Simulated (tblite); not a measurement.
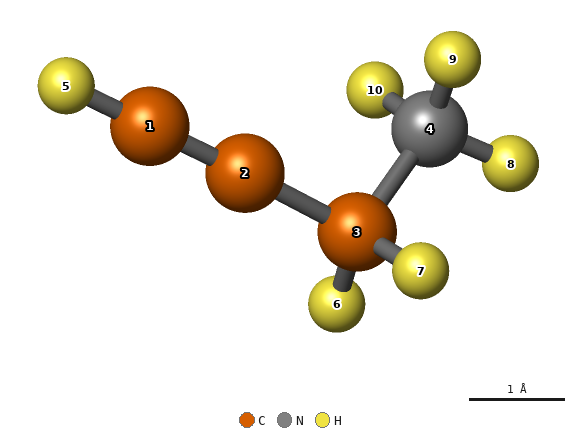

C$_{3}$H$_{6}$N (charge +1), before the relaxation. Style: ball-and-stick. Shown at a tilt.

These are results of GFN2-xTB geometry optimisation, gas phase in tblite, not measurements.

```xyz
10

C     2.2355    0.0959    0.1753
C     1.0710   -0.2404    0.1738
C    -0.3114   -0.6640    0.1954
N    -1.1207    0.4954   -0.2824
H     3.2542    0.3875    0.1826
H    -0.6800   -0.9164    1.1913
H    -0.5140   -1.4858   -0.4976
H    -2.1151    0.2720   -0.2897
H    -0.8265    0.7640   -1.2183
H    -0.9840    1.2965    0.3470
```

> Where does the relaxation end?

The energy falls by 1.41 kcal/mol in 26 geometry steps. H6 moves most after the best rigid fit: 0.063 Å. Largest moves by element: H 0.063 Å, N 0.039 Å, C 0.030 Å. Among the contacts that change: C1–C2 1.212 → 1.197 Å, C3–N4 1.492 → 1.504 Å, N4–H8 1.019 → 1.028 Å, C1–H5 1.060 → 1.051 Å. Bond angles that change, for instance: C2–C3–H6 113.8° → 109.9°, C2–C3–N4 106.6° → 109.9°, C2–C3–H7 112.8° → 109.9°.

Final geometry:

```xyz
10

C     2.2400    0.0743    0.1865
C     1.0884   -0.2506    0.1870
C    -0.3070   -0.6371    0.1840
N    -1.1558    0.5120   -0.2858
H     3.2569    0.3414    0.1934
H    -0.6172   -0.9204    1.1935
H    -0.4555   -1.4872   -0.4870
H    -2.1528    0.2609   -0.2956
H    -0.8692    0.7904   -1.2347
H    -1.0188    1.3210    0.3361
```

After the run, drawn alike:

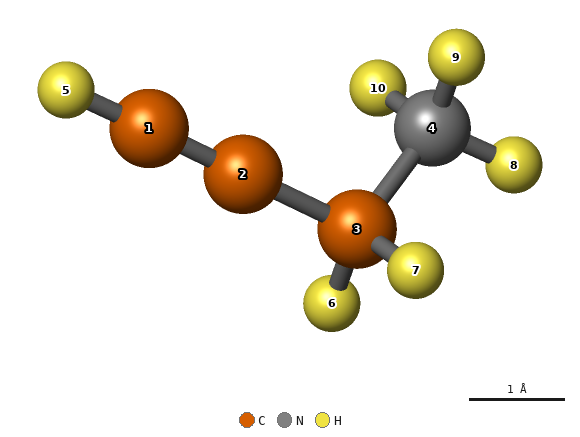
